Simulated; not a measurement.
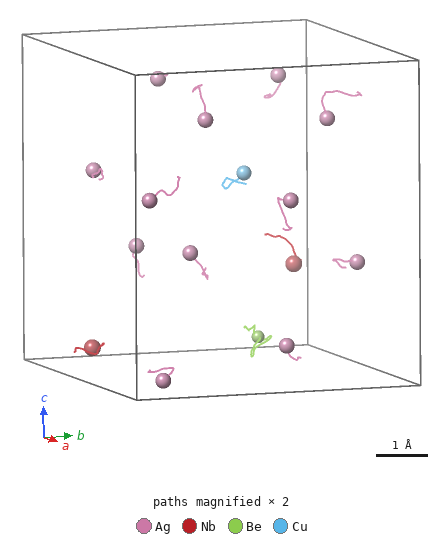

Molecular dynamics of an amorphous cell of composition BeNb₂CuAg₁₂ (16 atoms in the cell), 142 fs long. It starts from the last geometry of an earlier run, with fresh velocities. Lines trace each atom's path, in the colour of its element; spheres stand at the starting positions. The excursions are magnified 2 times. Seen slightly off an axis in the simulation cell.

Computed with an electronic-structure code, DFT PBE, scalar-relativistic, plane waves, PAW. Settings: plane-wave cutoff 420 eV; k-point mesh 1 × 1 × 1; Fermi-Dirac smearing 0.0724 eV; volume 0.96 times that of the reference cell; set temperature 840 K; time step 1.5 fs.

Q: What do the traces tell about the motion?

A: In the second half of the run the atoms are, in the root-mean-square, this far from where they began (common drift taken out): Cu 0.38 Å, Ag 0.30 Å, Nb 0.25 Å, Be 0.18 Å. The run lasts only 142 fs, too short to tell vibration from diffusion. The mean temperature in the second half is 907 K (standard deviation 237 K). The potential energy still changes at the end, so equilibrium isn't shown. The potential energy in the second half lies on average 53.1 meV per atom below the first frame. The mean pressure there is 9.6 GPa.

Limits of the set-up: the k-point mesh may be coarse for a cell with partly filled bands; the periodic images lie only 6.3 Å apart, so the values are limited by the cell's size.

The run took 3.2 min on 2 threads of Arm Neoverse V2, with other jobs on the host, peak memory 0.57 GiB.
